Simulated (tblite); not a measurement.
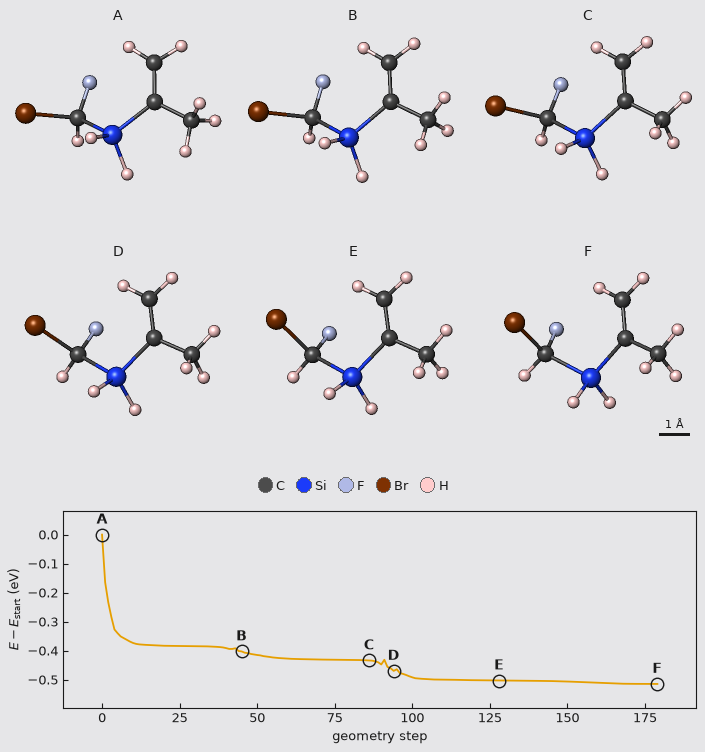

Frames of a relaxation of C₄H₈BrFSi, marked on the history of the run. A ball-and-stick model, seen at a tilt.

These are results of GFN2-xTB geometry optimisation, gas phase in tblite, not measurements. 

Question: Describe the path.

Answer: The largest move after the best rigid fit is that of the Br atom, 1.24 Å. Largest moves by element: Br 1.24 Å, H 1.19 Å, F 0.57 Å, Si 0.52 Å, C 0.34 Å. Near-neighbour distances that change, for instance: C–Si 1.843 → 1.930 Å, C–Si 1.827 → 1.882 Å, C–H 1.123 → 1.088 Å, Br–C 1.929 → 1.965 Å. Bond angles that change, for instance: C–Si–H 105.7° → 112.3°, Si–C–H 107.7° → 113.8°, C–Si–H 110.0° → 104.2°. Among other motions, groups turn about C–Si by about 60°, C–C by about 50°, C–Si by about 35°. Over 179 geometry steps the energy falls by 0.514 eV. The run took 2.3 s on 1 thread of Arm Neoverse N1, on a shared host. From step 0 to 45: an H atom moves most (0.48 Å), energy −0.402 eV. From step 45 to 86: an H atom moves most (0.52 Å), energy −0.031 eV. From step 86 to 94: the Br atom moves most (0.67 Å), energy −0.036 eV. From step 94 to 128: the Br atom moves most (0.30 Å), energy −0.033 eV. From step 128 to 179: H atoms move most (0.47 Å), energy −0.012 eV.

```
step  E − E(0), eV
   0        0.0000
   1       -0.1642
   2       -0.2330
   3       -0.2836
   4       -0.3268
   5       -0.3395
   6       -0.3507
   7       -0.3567
   8       -0.3629
   9       -0.3685
  10       -0.3733
  19       -0.3825
  28       -0.3839
  37       -0.3867
  46       -0.4069
  54       -0.4214
  63       -0.4287
  72       -0.4306
  81       -0.4317
  90       -0.4474
  99       -0.4880
 108       -0.4993
 117       -0.5011
 126       -0.5024
 135       -0.5033
 143       -0.5042
 152       -0.5070
 161       -0.5110
 170       -0.5140
 179       -0.5145
```
